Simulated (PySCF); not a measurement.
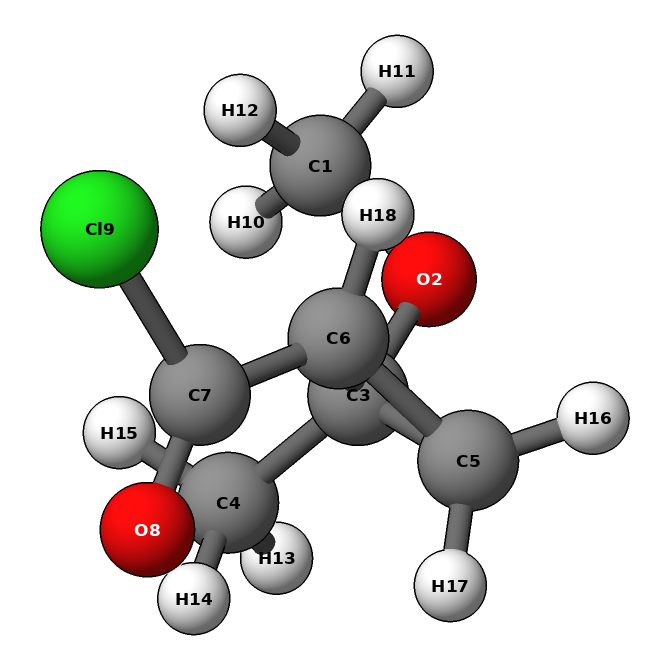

Computed geometry: GFN2-xTB optimisation. No frequency run is at hand to confirm it as a minimum. Level of theory: GIAO PBE0/pcSseg-1 NMR shielding, non-relativistic, gas phase (PySCF 2.14.0). Principal shieldings σ11 ≤ σ22 ≤ σ33, span Ω = σ33 − σ11, skew κ = 3(σiso − σ22)/Ω.

Give the shielding tensors of the Cl atoms.

| atom | σ11 | σ22 | σ33 | σiso | Ω | κ |
| --- | --- | --- | --- | --- | --- | --- |
| Cl9 | 64.8 | 325.9 | 971.4 | 454.0 | 906.7 | 0.42 |

Shieldings and span in ppm.

The PBE0/pcSseg-1 NMR shielding run behind this (18 atoms in its input) took 61 s (wall time) on one thread of Arm Neoverse N1, with a peak memory of 0.93 GiB. The host was shared with other jobs, which can slow a run.
